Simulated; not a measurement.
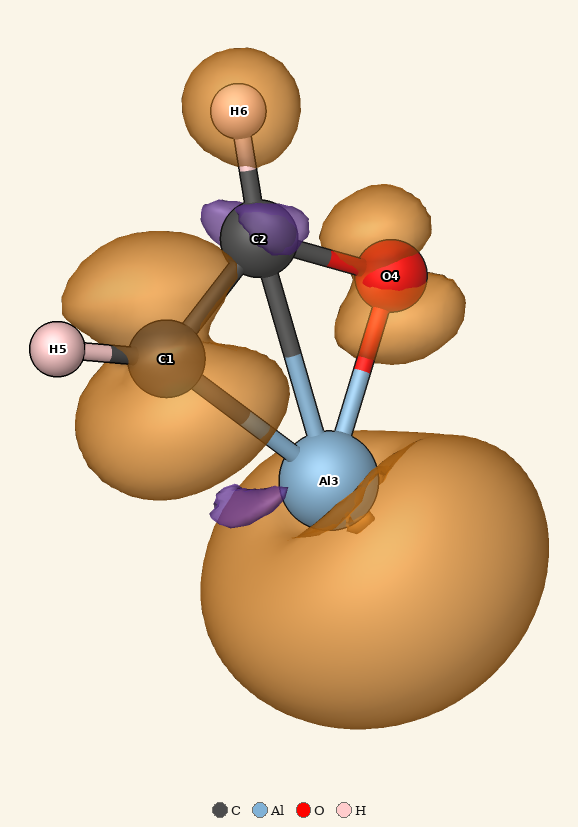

C₂H₂AlO (doublet). Isosurfaces of the spin density (α minus β) at +0.015 (orange) and −0.015 e/Å³ (purple), seen at a tilt.

Geometry: PBE0-D3(BJ)/def2-SVP.

Method: isolated molecule in a Gaussian basis; Kohn-Sham density functional theory, functional PBE0.

```xyz
6

C    -2.3628    0.6831    1.8842
C    -1.7876    1.5475    1.0097
Al   -1.2275   -0.5544    0.9235
O    -0.8912    1.0555    0.1251
H    -3.0963    0.9152    2.6522
H    -1.9760    2.6332    0.9400
```

**Where is the unpaired spin?**

The unpaired spin (1 electron) lies mostly on Al3 (about 0.7) and C1 (about 0.2), in electrons by Hirshfeld's partition.

Run time: the run behind this (6 atoms in its input) took 23 s of wall time on one thread of Intel Xeon at 2.5 GHz (Skylake/Cascade Lake). The host was shared with other jobs. The program was a development build.
